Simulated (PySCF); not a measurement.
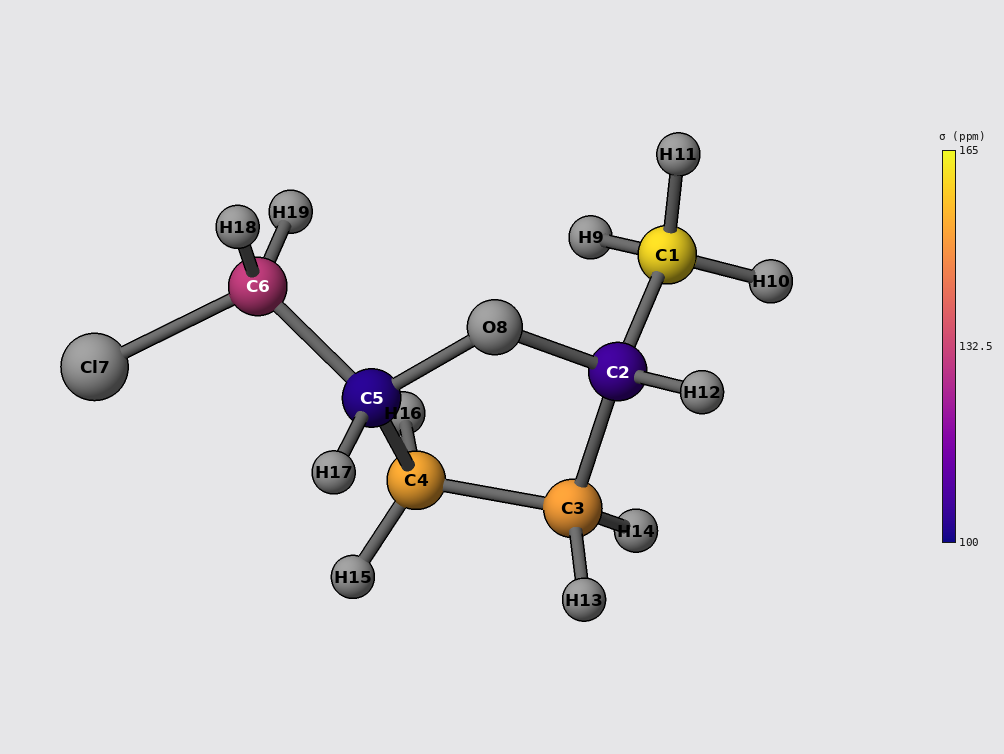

Atoms are coloured by their isotropic NMR shieldings (C only, the others grey). The computed structure is the end point of a PBE0-D3(BJ)/def2-SVP optimisation. No frequency run is at hand to confirm it as a minimum. Properties computed with GIAO PBE0/pcSseg-1 NMR shielding, non-relativistic, IEF-PCM acetonitrile (PySCF 2.14.0).

Q: Which C atom is the most shielded (lowest chemical shift)?

A: C1 (160.5 ppm).

Q: Which C atom is the least shielded (highest chemical shift)?

A: C5 (103.1 ppm).

Q: How wide is the range of C shifts?

A: 57.4 ppm.

List the isotropic NMR shieldings of the C atoms.

```
atom  σ (ppm)
  C1    160.5
  C2    106.8
  C3    150.9
  C4    152.7
  C5    103.1
  C6    130.6
```

The PBE0/pcSseg-1 NMR shielding run behind this (19 atoms in its input) took 30 s on one thread of AMD EPYC 7B13, with a peak memory of 1 GiB. The host was shared with other jobs, which can slow a run.
